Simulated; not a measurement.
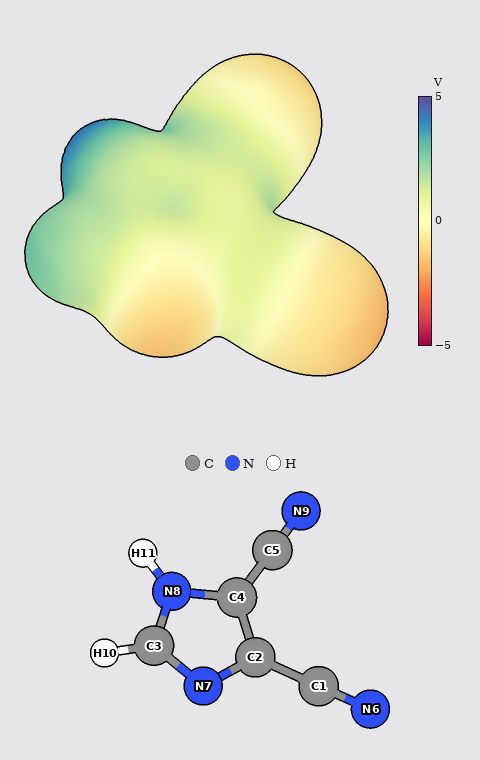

The picture shows: C5H2N4 (SMILES N#Cc1nc[nH]c1C#N). The molecular electrostatic potential painted on the density surface at 0.004 e/bohr³, seen at a tilt; red is negative and blue positive. The bare structure is drawn below in the same view.

Geometry: B3LYP-D3(BJ)/def2-SVP.

Method: isolated molecule in a Gaussian basis; Kohn-Sham density functional theory, functional PBE0.

```yaml
atoms:
  - { symbol: C, position_ang: [-1.3559, -0.0574, -1.1222] }
  - { symbol: C, position_ang: [-0.9700, 0.9461, -0.1846] }
  - { symbol: C, position_ang: [-0.3954, 1.8364, 1.6752] }
  - { symbol: C, position_ang: [-0.7937, 2.3082, -0.4473] }
  - { symbol: C, position_ang: [-0.9309, 3.0672, -1.6342] }
  - { symbol: N, position_ang: [-1.6704, -0.8623, -1.8958] }
  - { symbol: N, position_ang: [-0.7171, 0.6834, 1.1349] }
  - { symbol: N, position_ang: [-0.4256, 2.8512, 0.7651] }
  - { symbol: N, position_ang: [-1.0406, 3.6996, -2.6023] }
  - { symbol: H, position_ang: [-0.1312, 1.9985, 2.7199] }
  - { symbol: H, position_ang: [-0.2187, 3.8302, 0.9310] }
```

### Describe the electrostatic potential map.

The most negative region (about −1.9 V, or −44 kcal/mol for a unit charge) lies over N6, the most positive (about +4.5 V, or +104 kcal/mol for a unit charge) over H11. N6 is a likely acceptor of a hydrogen bond.

### What dipole moment does the calculation give?

Its dipole moment is 7.30 D.

Cost: the run behind this (11 atoms in its input) took 6.6 s of wall time on 2 threads of Intel Xeon Platinum 8488C (Sapphire Rapids). The command was `dft run input.yaml --threads 2 --pin off --max-ram 5220MiB --events-out events.jsonl --progress --plain --runs-dir runs`. The host was shared, and the program was a development build.
